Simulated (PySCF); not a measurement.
# C6O4S2W (trans-W(CS)2(CO)4): what the fields show

The calculation's input:

```
{"job": {"kind": "uv", "xc": "CAM-B3LYP", "basis": "def2-SVPD", "ip": true, "nstates": 10}, "charge": 0, "multiplicity": 1}
W      0.005981    -0.004746     0.001443
C     -0.018926    -0.013119     2.051460
S     -0.046610    -0.017327     3.598932
C      0.018578     0.008577    -2.048644
S      0.023518     0.022595    -3.596305
C      2.084908    -0.003965     0.019523
O      3.225661    -0.003575     0.031257
C     -2.072065    -0.007913    -0.017390
O     -3.212770    -0.011160    -0.029924
C      0.002219     2.072971     0.012454
O     -0.001920     3.213846     0.019226
C      0.009581    -2.083744    -0.008320
O      0.012464    -3.224551    -0.011502
```

Launched as:

```sh
OMP_NUM_THREADS=1 python probes_run.py task.json out
```

Geometry: PBE0-D3(BJ)/def2-SVP; core potentials replace the inner electrons of W.

Level of theory: PySCF, CAM-B3LYP/def2-SVPD, SCF density, gas phase, scalar-relativistic core potentials on the heavy atoms.

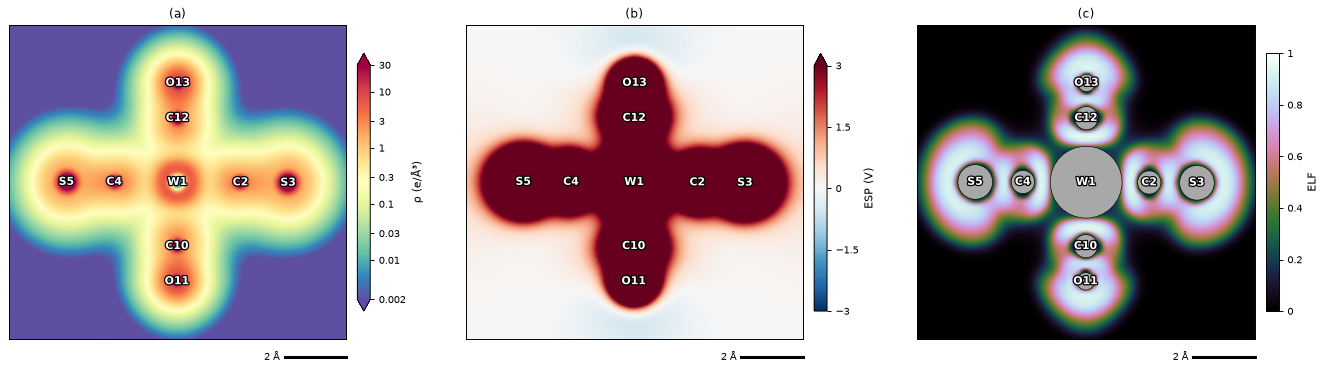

Figure 1. (a) electron density; (b) electrostatic potential; (c) electron localisation function on the plane of atoms C4, W1 and C10. Grey discs cover the atomic cores in the ELF map.

> Describe what can be read from this map.

The section cuts through W, C, S and O sites. C–O (1.14 Å): the density is about 4 e/Å³ at the midpoint; the ELF peaks at about 0.85 between the atoms; a multiple bond. C–S (1.55 Å): ρ is about 1.9 e/Å³ halfway; the ELF peaks at about 0.90 between the atoms (a covalent bond). C–W (2.05 Å): ρ is about 0.79 e/Å³ halfway; the ELF peaks at about 0.95 in the valence shell of C, 0.6 Å from its nucleus, and is about 0.20 at the midpoint. The ELF also peaks beside O11, S3, S5 and O13, away from the bonds: lone-pair regions. In this plane, outside the dense part of the molecule, the potential is most negative (−0.5 V) near O11 and O13.

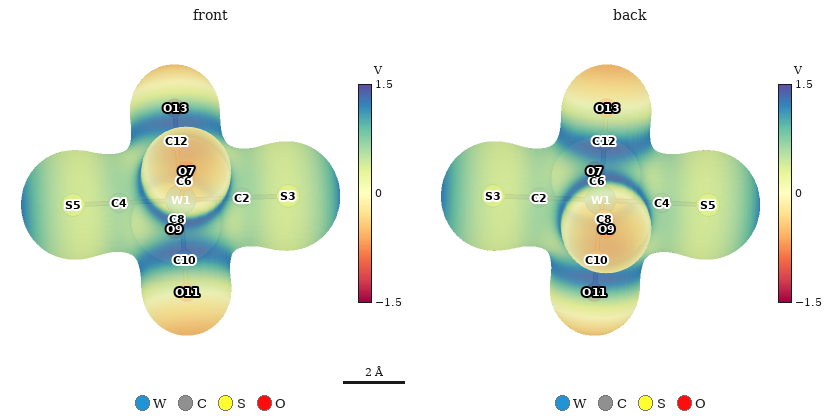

Figure 2. The electrostatic potential painted on the density surface at 0.004 e/bohr³, seen from the front and from behind; red is negative and blue positive.

> Where is the surface potential most negative and most positive?

The most negative region (about −0.5 V) lies over O7, O9, O11 and O13, the most positive (about +1.3 V) over C6, C8, C10 and C12.

Timing: the TDDFT CAM-B3LYP/def2-SVPD run behind this (13 atoms in its input) took 11 min on one thread of Arm Neoverse V2, with a peak memory of 1.9 GiB. The host was shared with other jobs.
